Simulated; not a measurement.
## Electronic structure of CH8O2Si3 in real space

```tsv
atom	x (Å)	y (Å)	z (Å)
C	-0.8979	-0.5999	0.9712
O	-1.3759	0.6203	0.3870
O	0.1820	-0.2741	-1.5427
Si	0.2709	-3.5357	-0.7808
Si	0.5039	-1.2700	-0.1972
Si	-1.0366	0.8585	-1.2520
H	0.4928	-4.3953	0.4378
H	1.2561	-3.9409	-1.8433
H	-1.1273	-3.7752	-1.2873
H	1.8826	-0.9762	0.3366
H	-0.5214	-0.3882	1.9955
H	-1.7313	-1.3334	1.0761
H	-2.2188	0.5620	-2.1289
H	-0.5637	2.2646	-1.4560
```

Geometry: PBE-D3(BJ)/def2-SVP.

Method: isolated molecule in a Gaussian basis; Kohn-Sham density functional theory, functional PBE0.

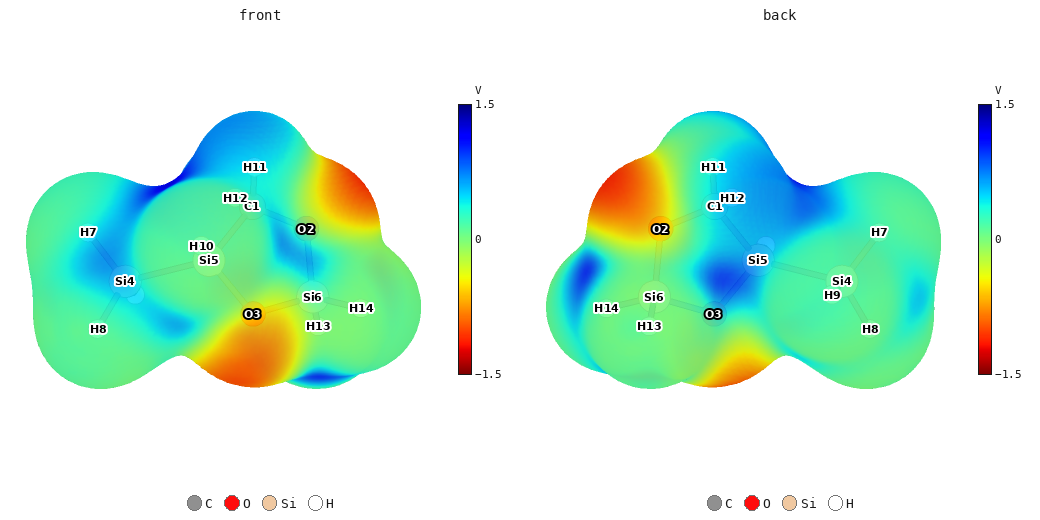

Figure 1. The electrostatic potential painted on the density surface at 0.001 e/bohr³, seen from the front and from behind; red is negative and blue positive.

Describe the electrostatic potential map.

The most negative region (about −1.1 V) lies over O2, the most positive (about +1.1 V) over Si5. O2 is a likely acceptor of a hydrogen bond.

How polar is the molecule by this calculation?

Its dipole moment is 1.05 D.

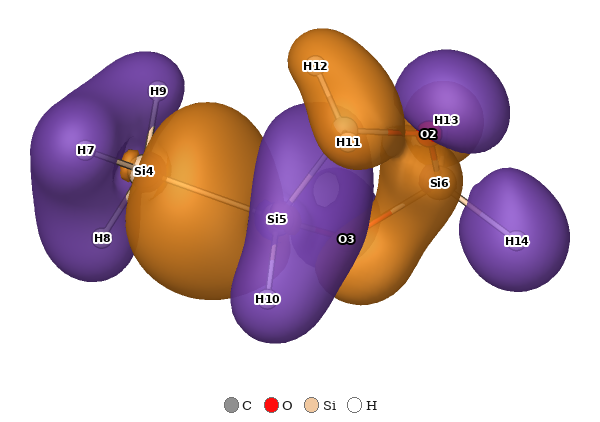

Figure 2. The HOMO at ±0.06 Å⁻³ᐟ² (orange and purple are the two phases), seen from one side.

Describe this orbital and give its energy.

It lies mainly on Si4 (about 25 %), Si5 (about 25 %), C1 (about 15 %), O2 (about 10 %) and O3 (about 10 %). Its energy is −7.93 eV.

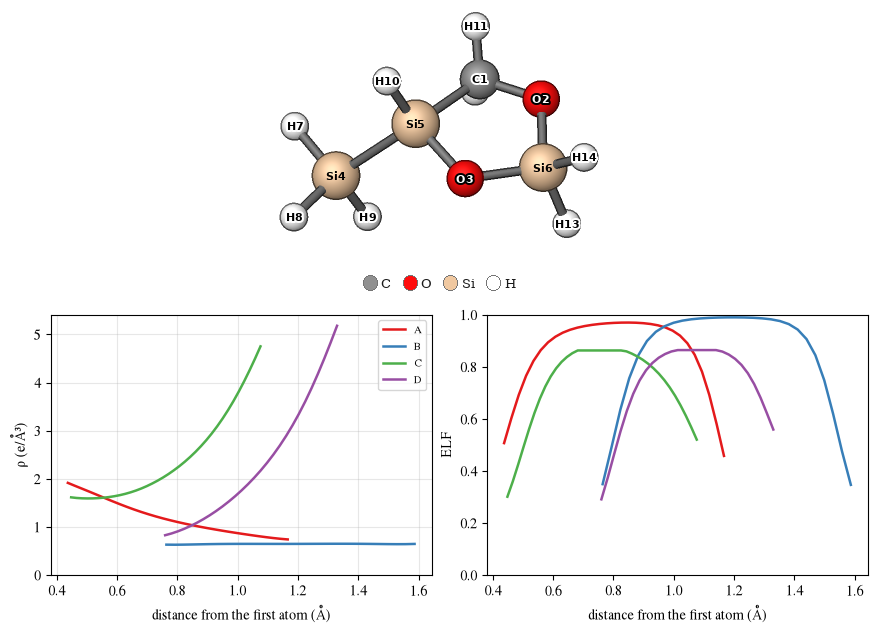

Figure 3. Electron density and ELF along straight lines between neighbouring atoms. The curves leave out the atomic cores. The structure is drawn too.

Which curve belongs to which contact (C–O, C–Si, Si–O and Si–Si)? The first atom named is at distance zero.

Curve A: C–Si (1.94 Å): ρ at the midpoint is about 0.9 e/Å³; the ELF peaks at about 1 between the atoms, as expected for localised, covalent bonding. Curve B: Si–Si (2.35 Å): the density is about 0.65 e/Å³ at the midpoint; the ELF peaks at about 1 between the atoms (a shared electron pair). Curve C: C–O (1.43 Å): ρ is about 1.9 e/Å³ halfway, with its minimum of 1.6 e/Å³ about 0.5 Å from C; the ELF peaks at about 0.85 between the atoms (a polar covalent bond). Curve D: Si–O (1.69 Å): ρ is about 1 e/Å³ halfway; the ELF peaks at about 0.85 between the atoms: a polar covalent bond.

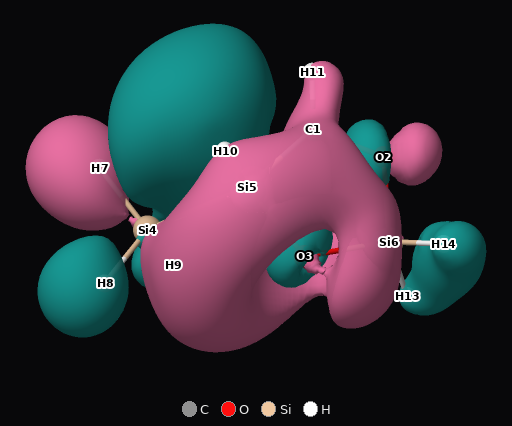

Figure 4. The LUMO at ±0.05 Å⁻³ᐟ² (teal and pink are the two phases), seen at an oblique angle.

Describe this orbital and give its energy.

By Hirshfeld shares it lies mainly on Si5 (about 40 %), Si4 (about 20 %), O3 (about 5 %) and Si6 (about 5 %). Its energy is −0.63 eV.

Time and hardware: the run behind this (14 atoms in its input) took 5.7 s of wall time on 4 threads of Arm Neoverse V1. The command was `dft run input.yaml --threads 4 --pin off --max-ram 7830MiB --events-out events.jsonl --progress --plain --runs-dir runs`. The host was shared with other jobs. The program was a development build.
